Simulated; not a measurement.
# Band gap in an electric field: 1T-MgI₂ bilayer, AA

Runs of 1T-MgI₂ bilayer, AA, by PBE; each point is a run of its own. Spin–orbit coupling is left out.

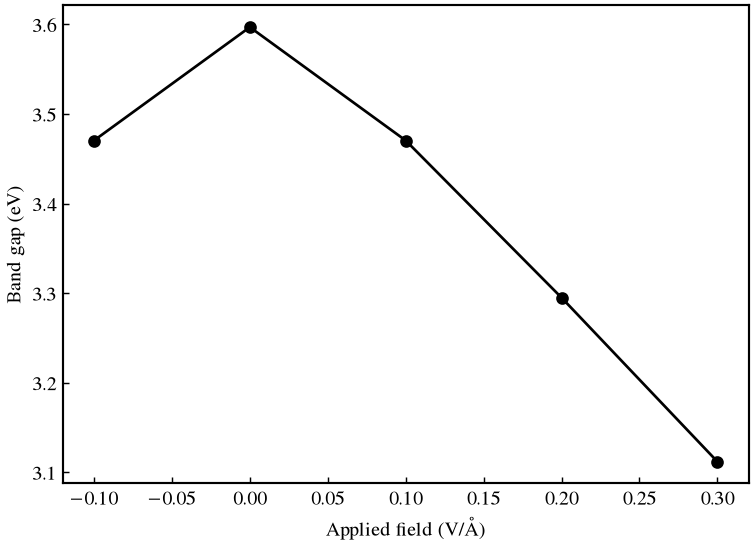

Without a field the gap is 3.60 eV; at 0.3 V/Å it is 3.11 eV.

Values given without a source come from calculations.

Measured cost of this study's runs, whether or not they are used above (PBE-D3(BJ), MgI2, 6 atoms, k-mesh 12×12×1, cutoff 420 eV), all on 4 threads of Intel Xeon at 2.70GHz, shared host:

| run | runs | wall time |
| --- | --- | --- |
| SCF, bands and DOS | 1 | 31 s |
| SCF and bands | 4 | 27 to 32 s each |
